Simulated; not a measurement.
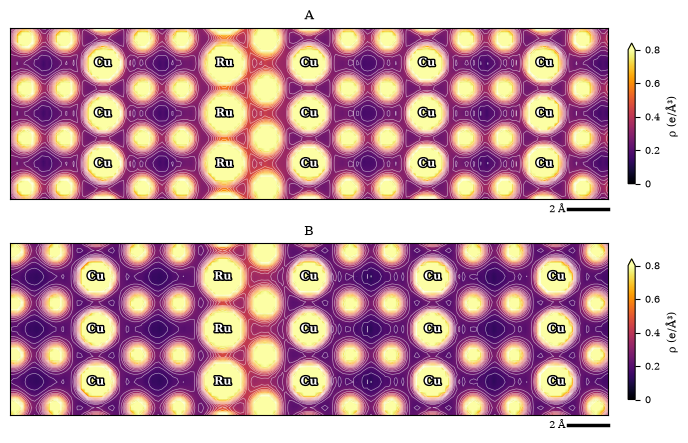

Cu$_{6}$Ru. The valence electron density of two cells that differ in size, on the (11̄0) plane of each (indices in the axes of the calculation cell), at one length scale and on one colour scale; one has 10.9 and the other 12.4 Å³ an atom.

Computed with DFT PBE, scalar-relativistic, plane waves, PAW.

The density is the valence pseudo-density of a PAW calculation; it isn't the true density close to the nuclei.

The larger cell:

```
Cu Ru
1.0
     2.62207    0.00000    0.00000
    -1.31103    2.27078    0.00000
     0.00000    0.00000   29.16580
Cu Ru
12 2
Direct
  0.66667 0.33333 0.11195
  0.00000 0.00000 0.18265
  0.33333 0.66667 0.25326
  0.66667 0.33333 0.32373
  0.00000 0.00000 0.39420
  0.33333 0.66667 0.46479
  0.66667 0.33333 0.53521
  0.33333 0.66667 0.67627
  0.00000 0.00000 0.60580
  0.33333 0.66667 0.88805
  0.00000 0.00000 0.81735
  0.66667 0.33333 0.74674
  0.33333 0.66667 0.03607
  0.66667 0.33333 0.96393
```

The smaller cell: a = 2.514 Å, b = 2.514 Å, c = 27.919 Å, α = 90.00°, β = 90.00°, γ = 120.00°.

### Which panel shows the smaller cell, and what does the compression change?

Panel A is the smaller cell, by 12 % in volume. From the larger cell to the smaller, one Cu–Cu contact goes from 2.62 to 2.51 Å, and the density at its midpoint from 0.24 to 0.29 e/Å³; the pressure goes from 0.0 to 27 GPa.

Wall time of the runs with 14 atoms in the input: PBE fixed-volume relaxation, 96 s; PBE cell relaxation, 1.7 min. They ran on one thread of Intel Xeon 6975P-C (Granite Rapids). Launch command: `dft run input.yaml --threads 1 --pin off --max-ram 2560MiB --backend cpu --events-out ev --progress --plain --runs-dir out`. This isn't a like-for-like benchmark. The hosts were shared, and the program was a development build.
